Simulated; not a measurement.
CH₈Sn: several calculations on one system

## 1. Relaxation

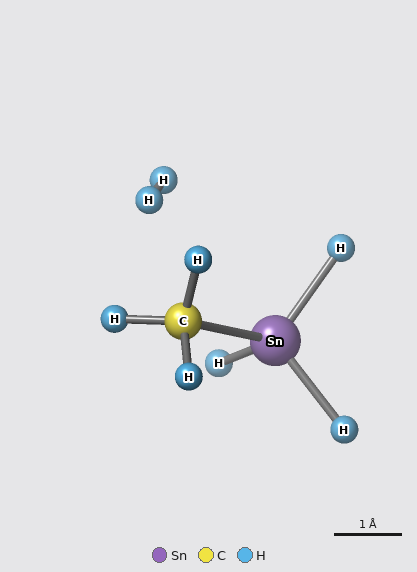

This is the input geometry for a relaxation of CH8Sn. Style: ball-and-stick. Shown from a free direction.

The run was meant to prepare an end point of a later path (reaction) calculation, from a guessed geometry; whether the relaxed structure still is that end point isn't judged here.

The calculation used RKS B3LYP/def2-mTZVP.

Input file:
```yaml
crystal:
  periodic: [false, false, false]
  atoms:
    - { symbol: Sn, position_ang: [-0.149275, -0.138014, 0.115645] }
    - { symbol: C, position_ang: [-0.092372, -0.044474, 2.26866] }
    - { symbol: H, position_ang: [-0.779209, -0.78143, 2.685601] }
    - { symbol: H, position_ang: [0.906984, -0.267555, 2.637931] }
    - { symbol: H, position_ang: [-0.396638, 0.937211, 2.624916] }
    - { symbol: H, position_ang: [1.427873, -0.300417, -0.546112] }
    - { symbol: H, position_ang: [-0.876934, 1.276282, -0.535029] }
    - { symbol: H, position_ang: [-1.078123, -1.500572, -0.379801] }
    - { symbol: H, position_ang: [1.614483, 1.998357, 1.119993] }
    - { symbol: H, position_ang: [1.333112, 1.698112, 1.693396] }
basis:
  gaussian: { orbitals: def2-mTZVP }
hamiltonian:
  xc: b3lyp
relax:
  f_tol: 0.03
  max_steps: 50
```

Run as
```bash
dft run input.yaml --threads 1 --pin off --max-ram 2048MiB --backend cpu --events-out ev --progress --plain --runs-dir out
```

Predict the outcome.

The largest move after the best rigid fit is that of H10, 3.09 Å. Largest moves by element: H 3.09 Å, Sn 0.70 Å, C 0.69 Å. Some distances before and after: H9–H10 0.706 → 0.743 Å, Sn1–C2 2.156 → 2.165 Å. Among other motions, groups turn about Sn1–C2 by about 55°. Over 33 accepted moves (34 points after the start) the energy falls by 0.238 eV. The largest force component goes from 1.1 to 0.024 eV/Å. The line search rejected the trial step at point 12 of the run, counted from 0. The forces were under the threshold at step 14 (counted from 0), but the run went on from there.

The structure at the end:

```xyz
10

Sn   -0.5547   -0.7018    0.0167
C    -0.4685   -0.6131    2.1783
H    -1.4742   -0.6322    2.5962
H     0.0882   -1.4642    2.5684
H     0.0256    0.3036    2.4977
H     1.0287   -0.6129   -0.6482
H    -1.4825    0.6095   -0.5971
H    -1.2818   -2.1748   -0.4916
H     3.0308    3.8978    1.4603
H     2.9983    4.2656    2.1046
```

After the run, drawn alike:

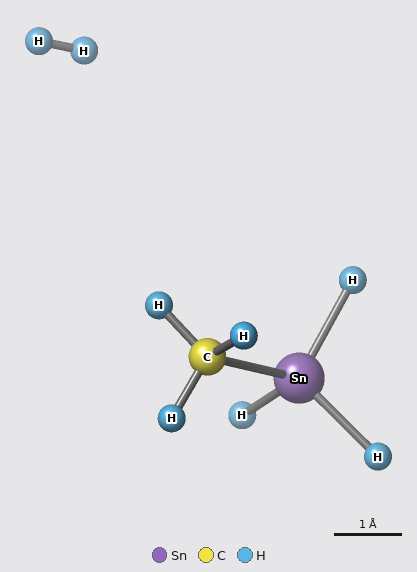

## 2. Relaxation

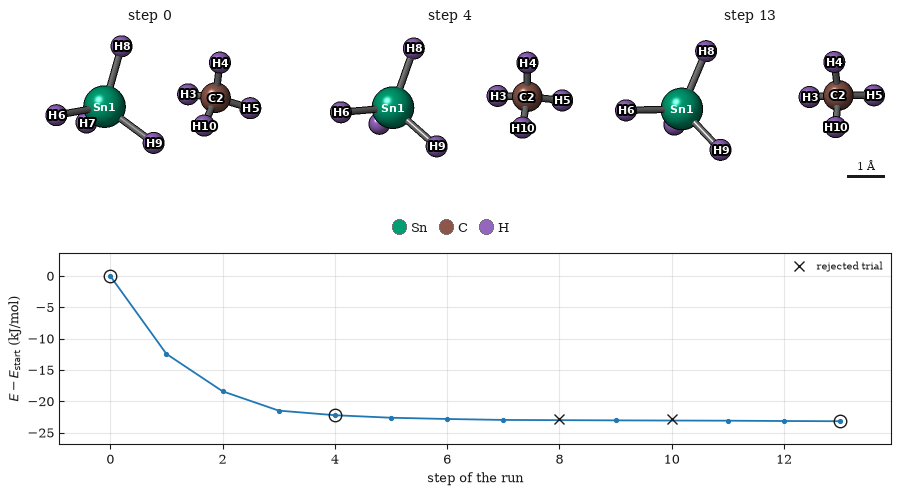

Frames of a relaxation of CH8Sn, marked on the history of the run. Style: ball-and-stick. Shown at a tilt.

The run was meant to prepare an end point of a later path (reaction) calculation, from a guessed geometry; whether the relaxed structure still is that end point isn't judged here.

All numbers below come from RKS B3LYP/def2-mTZVP.

Input file:
```yaml
crystal:
  periodic: [false, false, false]
  atoms:
    - { symbol: Sn, position_ang: [0.448766, 0.220062, -0.493145] }
    - { symbol: C, position_ang: [-0.066854, 0.353033, 2.828092] }
    - { symbol: H, position_ang: [-1.039866, 0.396244, 2.339616] }
    - { symbol: H, position_ang: [0.2698, -0.68145, 2.882524] }
    - { symbol: H, position_ang: [-0.163225, 0.75085, 3.837734] }
    - { symbol: H, position_ang: [1.123924, 0.198398, -2.071332] }
    - { symbol: H, position_ang: [-1.102067, 0.944908, -0.557319] }
    - { symbol: H, position_ang: [0.319959, -1.387614, 0.079626] }
    - { symbol: H, position_ang: [1.454183, 1.137174, 0.575814] }
    - { symbol: H, position_ang: [0.66528, 0.945895, 2.26359] }
basis:
  gaussian: { orbitals: def2-mTZVP }
hamiltonian:
  xc: b3lyp
relax:
  f_tol: 0.03
  max_steps: 50
```

Command:
```bash
dft run input.yaml --threads 1 --pin off --max-ram 2048MiB --backend cpu --events-out ev --progress --plain --runs-dir out
```

**What happens along the run?**

The atom that moves furthest after the best rigid fit is H9 (1.15 Å). By element the largest moves are H 1.15 Å, C 0.74 Å, Sn 0.74 Å. Some distances before and after: Sn1–H9 1.731 → 1.714 Å, C2–H10 1.098 → 1.089 Å. Over 11 accepted moves (13 points after the start) the energy falls by 23.2 kJ/mol. The largest force component goes from 0.52 to 0.012 eV/Å. The line search rejected the trial steps at points 8, 10 of the run, counted from 0. The forces were under the threshold at step 9 (counted from 0), but the run went on from there. Cost: 72 s on 1 thread of Intel(R) Xeon(R) Platinum 8259CL CPU @ 2.50GHz (Skylake/Cascade Lake), with other jobs on the host, peak memory 0.17 GiB. From step 0 to 4: H9 moves most (0.59 Å), energy −22.2 kJ/mol. From step 4 to 13: H9 moves most (0.56 Å), energy −0.96 kJ/mol.

## 3. Path

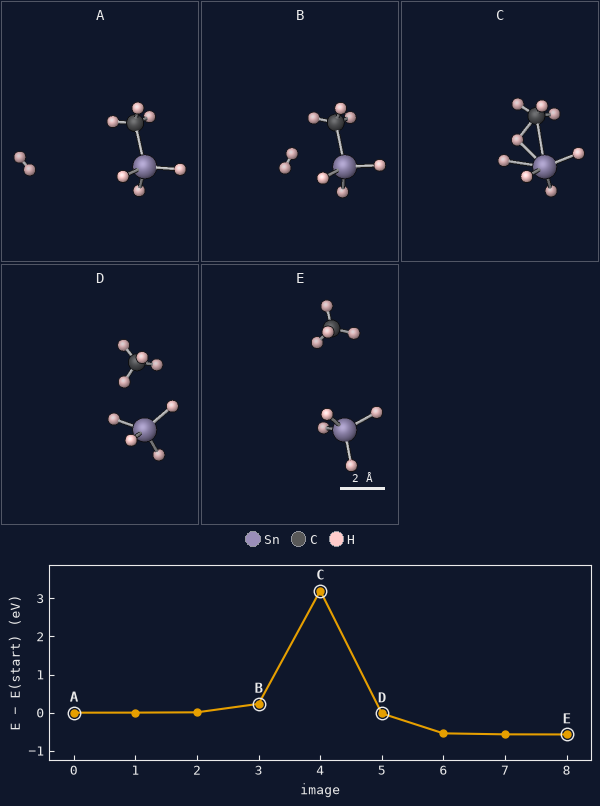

A search for the minimum-energy path of CH₈Sn, made up at the start of CH6Sn and H2 by the nudged elastic band. Images are numbered from 0 (start) to 8 (end). Frames A to E are images 0, 3, 4, 5, 8. A ball-and-stick model, seen at a tilt.

These are results of RKS B3LYP/def2-mTZVP, not measurements. Settings: 7 movable images; climbing image; force threshold 0.05 eV/Å; iteration limit 32; starting path through a guess of the saddle point.

### Describe the mechanism and the energy profile.

The highest point, image 4, lies 3.20 eV above the start and 3.77 eV above the end; the end is at −0.57 eV relative to the start. Breaking: H–H (0.74 → 3.96 Å), C–Sn (2.17 → 4.84 Å). Forming: C–H (5.99 → 1.09 Å), H–Sn (6.01 → 1.71 Å). The band converged in 22 iterations, with a climbing image at the top.

Limits of the set-up: the start holds two separate molecules, 4.8 Å apart at their closest, whose relative position is a soft coordinate and is computed without a dispersion correction.
